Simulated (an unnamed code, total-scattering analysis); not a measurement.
# TiO2: neutron diffraction with isotope substitution

Two samples of TiO2 (Ti 33.3, O 66.7 atom %; 2300 K, fixed volume (mean pressure 2.6 GPa); ρ₀ = 0.0724 Å⁻³) differ only in the isotope of Ti: 46Ti (b = 4.72 fm) and 48Ti (b = -5.86 fm). Other lengths: O 5.8037 fm. The data are simulated by ab initio molecular dynamics with the unnamed code (PBE, plane waves, PAW set soft_1, Langevin thermostat, no spin, fixed volume). The average runs over 2.88 ps of 123 atoms, so shells between rare elements are rough. Mean temperature 2396 K, largest m.s.d. 10.49 Å², energy drift -19 meV an atom (last third less first, no steady trend), Langevin friction 2 ps⁻¹; the first quarter of the run is discarded. Start: last frame of a classical run of this cell at the same density and temperature. It is a liquid. The partials come from the cell's reciprocal vectors below 4 Å⁻¹ and from g(r) above; absorption, incoherent and inelastic scattering are left out. F(Q) = Σ ci cj bi bj (Sij − 1), in barn per steradian and atom:

```csv
Q (Å⁻¹),46Ti,48Ti,difference
0.6,-0.250,-0.334,0.083
0.9,-0.218,-0.331,0.113
1.2,-0.211,-0.325,0.114
1.5,-0.135,-0.299,0.164
1.8,-0.145,-0.242,0.098
2.1,-0.133,0.009,-0.142
2.4,-0.079,0.502,-0.582
2.7,0.013,0.362,-0.349
3.0,-0.001,0.045,-0.046
3.3,-0.006,-0.087,0.081
3.6,0.015,-0.120,0.135
3.9,0.036,-0.114,0.150
4.2,0.043,-0.100,0.143
4.5,0.041,-0.055,0.096
4.8,0.031,-0.001,0.032
5.1,0.007,0.041,-0.034
5.4,-0.022,0.060,-0.082
5.7,-0.040,0.051,-0.092
6.0,-0.041,0.032,-0.073
6.3,-0.028,0.015,-0.043
6.6,-0.009,-0.001,-0.007
6.9,0.011,-0.018,0.028
7.2,0.024,-0.027,0.050
7.5,0.027,-0.025,0.052
7.8,0.022,-0.018,0.040
8.1,0.010,-0.010,0.020
8.4,-0.001,0.000,-0.001
8.7,-0.010,0.010,-0.020
9.0,-0.014,0.015,-0.030
9.3,-0.015,0.015,-0.030
9.6,-0.011,0.012,-0.023
9.9,-0.005,0.006,-0.011
10.2,0.001,-0.001,0.002
10.5,0.007,-0.006,0.013
10.8,0.010,-0.008,0.018
```

The first difference in real space, ΔG(r), in barn (from the pair functions, so without the broadening of a finite Q range):

```tsv
r (Å)	first difference G(r)
1.22	-0.260
1.30	-0.260
1.38	-0.260
1.46	-0.260
1.54	-0.227
1.62	-0.017
1.70	0.490
1.78	0.954
1.86	1.037
1.94	0.844
2.02	0.546
2.10	0.296
2.18	0.152
2.26	0.009
2.34	-0.061
2.42	-0.104
2.50	-0.133
2.58	-0.153
2.66	-0.170
2.74	-0.180
2.82	-0.177
2.90	-0.182
2.98	-0.173
3.06	-0.176
3.14	-0.159
3.22	-0.149
3.30	-0.132
3.38	-0.115
3.46	-0.096
3.54	-0.068
3.62	-0.036
3.70	-0.018
3.78	0.014
3.86	0.023
3.94	0.050
4.02	0.066
4.10	0.078
4.18	0.090
4.26	0.101
4.34	0.099
4.42	0.101
```

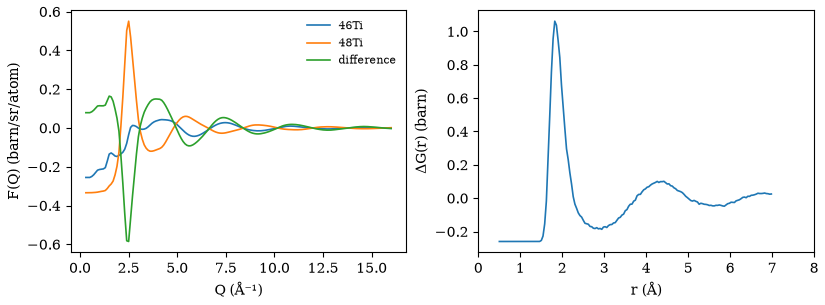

Q: What does the difference say of the neighbours of Ti?

Pairs without Ti cancel. ΔG(r) = Σ W [g(r) − 1] with W = 2 c(Ti) c(j) b(j) Δb, and c(Ti)² (b₁² − b₂²) for Ti–Ti: Ti–Ti -0.0134, Ti–O 0.2729 barn. At small r, ΔG → −ΣW = -0.259; in this finite cell the Ti–Ti term carries (N − 1)/N with N = 41 atoms of Ti, which gives -0.260.

The first feature, at 1.83 Å, is Ti–O. n = 4πρ₀ c(O)/W ∫ r² [ΔG − ΔG(0)] dr up to 2.82 Å gives 5.2 O around each Ti; the coordinates give 5.28 up to 2.82 Å.

Shells of Ti from the coordinates: Ti–O at 1.83 Å, 5.3 neighbours to 2.82 Å; Ti–Ti at 3.42 Å, 8.5 neighbours to 4.50 Å, a soft count (first peaks with a usable minimum only).

The run (unnamed code, dynamics of 2554 steps, PBE, TiO2, 123 atoms, k-mesh 1×1×1, cutoff 420 eV) took 34 min on 1 × NVIDIA GB200 (shared by up to 3 runs) with 16 threads of Arm Neoverse V2, shared host.

[Logs are printed without paths, hosts, clocks, repeated set-up lines and the standing remarks that a program may print on its own settings, such as how far it seeks lower states.]
